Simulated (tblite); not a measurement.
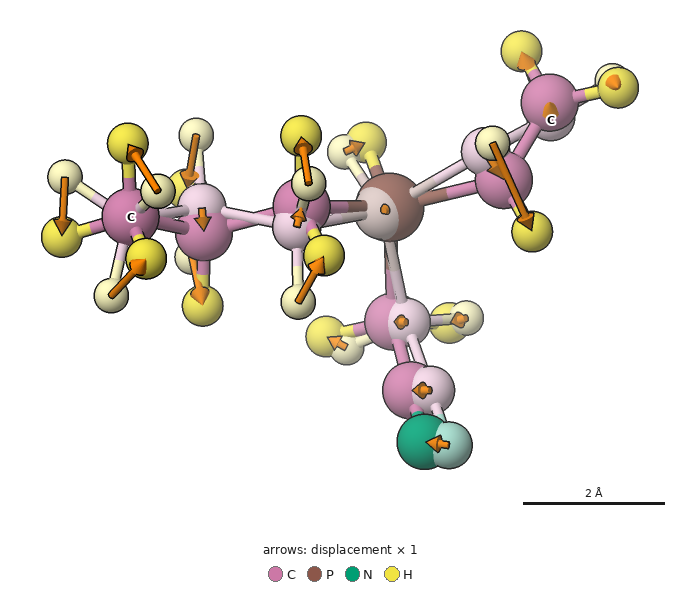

A relaxation of C7H13NP (charge +1). The starting structure is drawn faded, the final one solid; orange arrows show the displacements, at their true length. The two geometries are superimposed by the best rigid fit.

A ball-and-stick model, seen at a tilt.

All numbers below come from GFN2-xTB geometry optimisation, gas phase in tblite 0.8.0. 

> Atoms of which element are displaced furthest, and by how much?

Hydrogen: up to 1.46 Å, against 0.49 Å for carbon.

> What did the optimiser do to the structure, and how much energy did it gain?

The atom that moves furthest after the best rigid fit is an H atom (1.46 Å). Largest moves by element: H 1.46 Å, C 0.49 Å, N 0.37 Å, P 0.15 Å. Near-neighbour distances that change, for instance: C–H 1.111 → 1.078 Å, C–H 1.123 → 1.097 Å, C–P 1.804 → 1.830 Å, H–P 1.403 → 1.382 Å. Bond angles that change, for instance: P–C–H 114.0° → 107.3°, H–C–H 103.7° → 109.4°, P–C–C 106.9° → 112.4°. Among other motions, groups turn about C–P by about 55°, C–P by about 40°, C–C by about 25°. The energy falls by 42.5 kJ/mol in 203 geometry steps.
